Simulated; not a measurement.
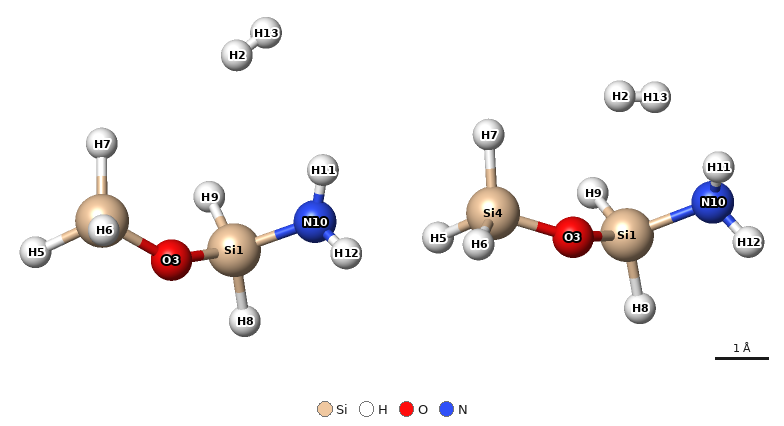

Two geometries of Si$_{2}$NH$_{9}$O, drawn at one scale. One is the start of a relaxation, the other its converged end. A ball-and-stick model, seen at a tilt.

Level of theory: RKS r2SCAN/6-31G* in the program. Settings: no spin polarisation; force threshold 0.03 eV/Å; at most 50 steps.

> Which of the two is the end point?

The left one is the relaxed one. The run was meant to prepare an end point of a later path (reaction) calculation, from a guessed geometry; whether the relaxed structure still is that end point isn't judged here. The largest move after the best rigid fit is that of H13, 1.24 Å. By element the largest moves are H 1.24 Å, O 0.53 Å, N 0.38 Å, Si 0.30 Å. Some distances before and after: Si1–N10 1.780 → 1.717 Å, H2–H13 0.707 → 0.742 Å, Si1–H8 1.488 → 1.482 Å. Among the angles between lasting bonds that change: Si1–N10–H12 111.9° → 120.7°, H9–Si1–N10 111.7° → 106.3°, O3–Si1–H8 109.7° → 105.9°. Among other motions, groups turn about O3–Si4 by about 50°, Si1–N10 by about 40°, Si1–O3 by about 30°. After 26 accepted moves (29 points after the start) the energy has fallen by 28.2 kJ/mol. The largest force component goes from 1.3 to 0.0085 eV/Å. The line search rejected the trial steps at points 21, 23, 24 of the run, counted from 0. The forces were under the threshold at step 17 (counted from 0), but the run went on from there.

The r2SCAN/6-31G* relaxation behind this (13 atoms in its input) needed 1.8 min on 2 threads of Arm Neoverse V2, with a peak memory of 0.16 GiB. Command: `dft run input.yaml --threads 2 --pin off --max-ram 3072MiB --backend cpu --events-out ev --progress --plain --runs-dir out`. The host was shared with other jobs. The program was a development build.
